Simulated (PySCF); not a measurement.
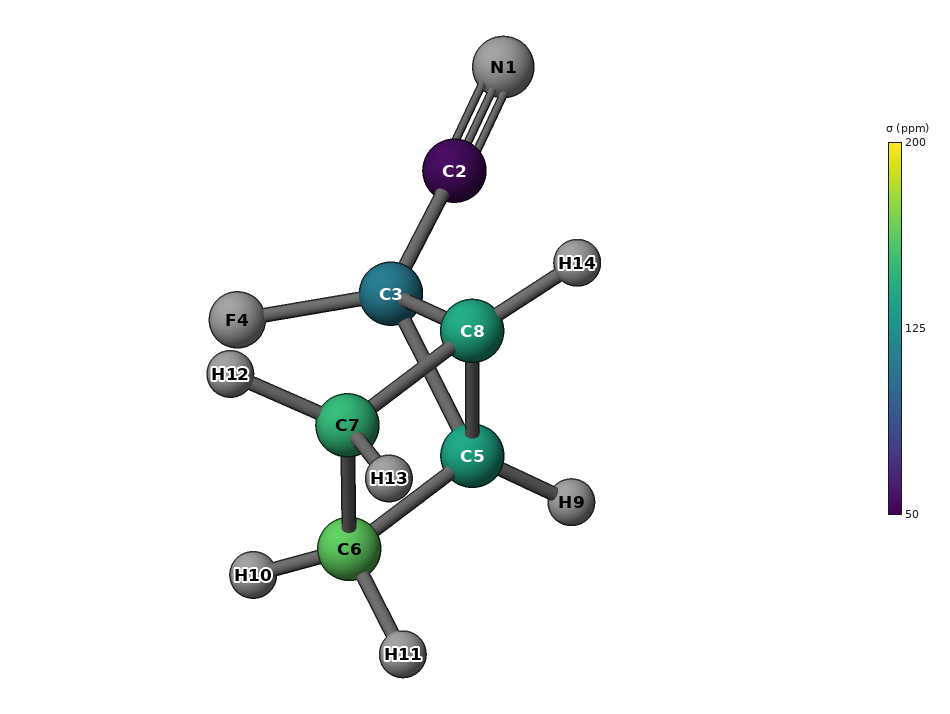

Atoms are coloured by their isotropic NMR shieldings (C only, the others grey). Geometry: a distorted geometry made from a computed GFN2-xTB structure, not a minimum. Properties computed with GIAO PBE0/pcSseg-1 NMR shielding, non-relativistic, gas phase (PySCF 2.14.0).

### Which C atom is the most shielded (lowest chemical shift)?

C6 (163.2 ppm).

### Which C atom is the least shielded (highest chemical shift)?

C2 (54.7 ppm).

### How wide is the range of C shifts?

108.5 ppm.

Give the isotropic NMR shieldings of the C atoms atom by atom.

```
atom  σ (ppm)
  C2     54.7
  C3    111.4
  C5    137.9
  C6    163.2
  C7    150.0
  C8    140.8
```

Time and hardware: the PBE0/pcSseg-1 NMR shielding run behind this (14 atoms in its input) took 17 s of wall time on one thread (processor not recorded).
